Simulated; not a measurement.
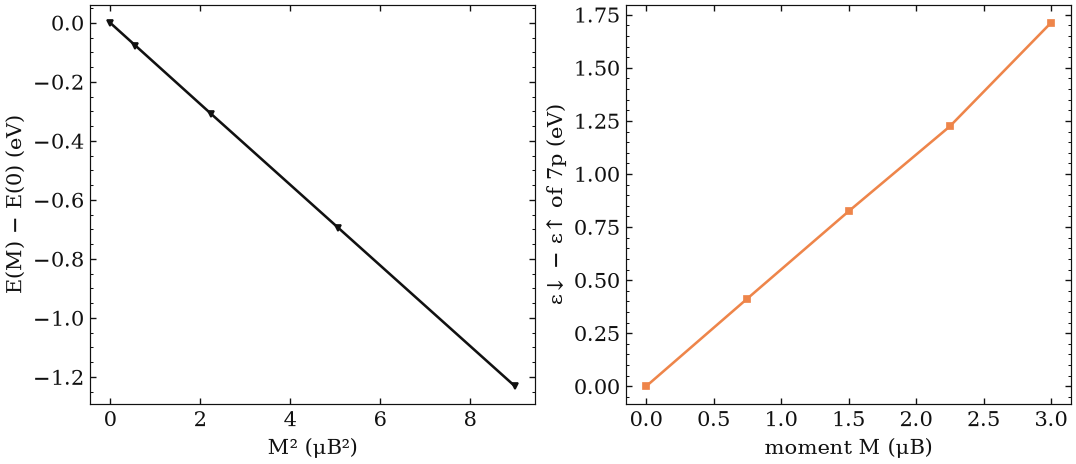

For Mc in [Rn] 5f14 6d10 7s2 7p3, the spin moment of the 7p shell is fixed at a series of values. All numbers are computed, not measured: scalar-relativistic Kohn-Sham, PBE, spin-polarised, spherical densities, finite nucleus (the in-house radial solver). The plot shows the energy and the exchange splitting.

What is the spin-polarisation energy, and which exchange integral follows?

Answer. The energy falls with the moment, to −1.23 eV at M = 3 μB, the largest moment run, in line with Hund's first rule (at fractional spins the functional's fractional-spin error adds to the fall). A fit E = −I M²/4 gives an exchange integral I of about 0.55 eV, and the exchange splitting grows nearly in proportion to M, to 1.71 eV (0.57 eV per μB).

Timing: 5 timed runs behind this needed 0.42 s of wall time each, on one thread (processor not recorded).
